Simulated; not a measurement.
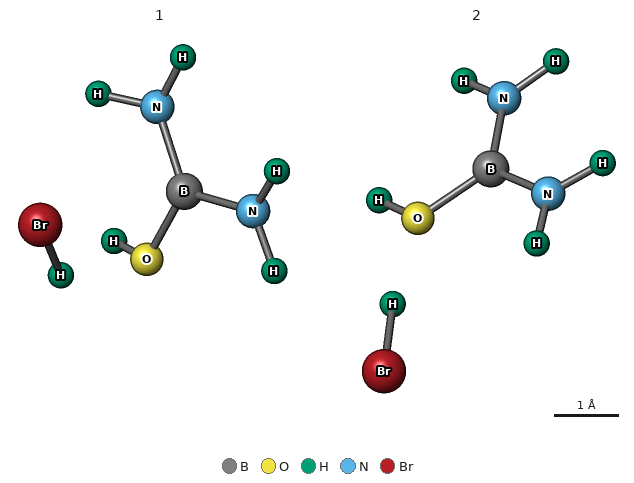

Two geometries of BN2H6OBr, drawn at one scale. One is the start of a relaxation, the other its converged end. The picture is a ball-and-stick view, seen at a tilt.

Theory: RKS B3LYP/def2-SVP. Set-up: no spin polarisation; force threshold 0.03 eV/Å; at most 50 steps.

> Which geometry has the lower energy?

Structure 2 is the relaxed one. The run was meant to prepare an end point of a later path (reaction) calculation, from a guessed geometry; whether the relaxed structure still is that end point isn't judged here. The Br atom moves most after the best rigid fit: 2.36 Å. By element the largest moves are Br 2.36 Å, H 1.28 Å, O 1.18 Å, N 0.69 Å, B 0.41 Å. Among the contacts that change: Br–H 1.502 → 1.458 Å, B–N 1.429 → 1.423 Å. Among the angles between lasting bonds that change: B–O–H 112.2° → 115.1°, B–N–H 121.8° → 124.0°. After 31 accepted moves (33 points after the start) the energy has fallen by 6.58 kcal/mol. Largest force component: 1 eV/Å at the start, 0.016 eV/Å at the end. The line search rejected the trial steps at points 7, 25 of the run, counted from 0. The forces were under the threshold at step 30 (counted from 0), but the run went on from there. Cost: 57 s on 4 threads of Arm Neoverse V2 (shared host), peak memory 0.3 GiB.

Limits of the set-up: the start holds two separate molecules, 2.2 Å apart at their closest, whose relative position is a soft coordinate and is computed without a dispersion correction.
